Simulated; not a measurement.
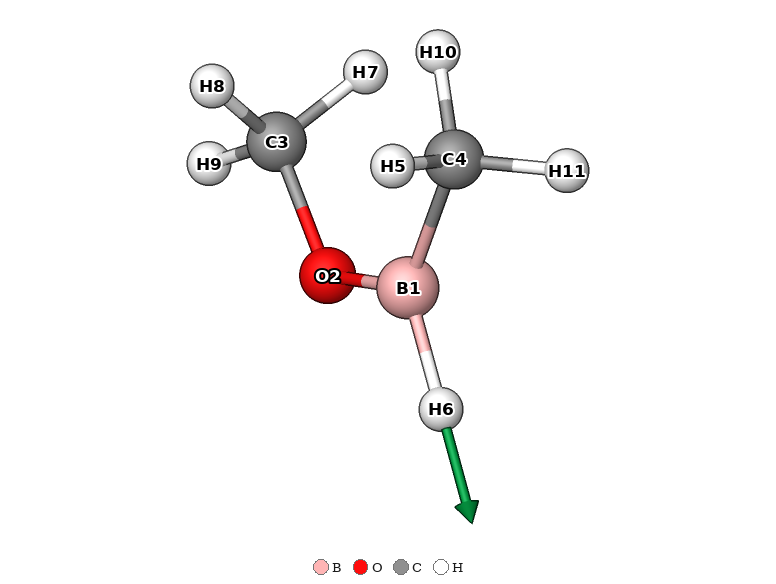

The arrows show one normal mode. Harmonic vibrations computed with RKS PBE0-D4/def2-TZVP at a stationary point of the same level.

Question: Describe the motion.

Answer: Mostly B–H stretching.

Question: At what wavenumber does it lie?

Answer: 2584 cm⁻¹; it is mode 21 of 27 counted from the lowest.

The PBE0-D4/def2-TZVP vibrational analysis behind this (11 atoms in its input) took 78 s (wall time) on 4 threads of Arm Neoverse V1. The host was shared with other jobs. The program was a development build.
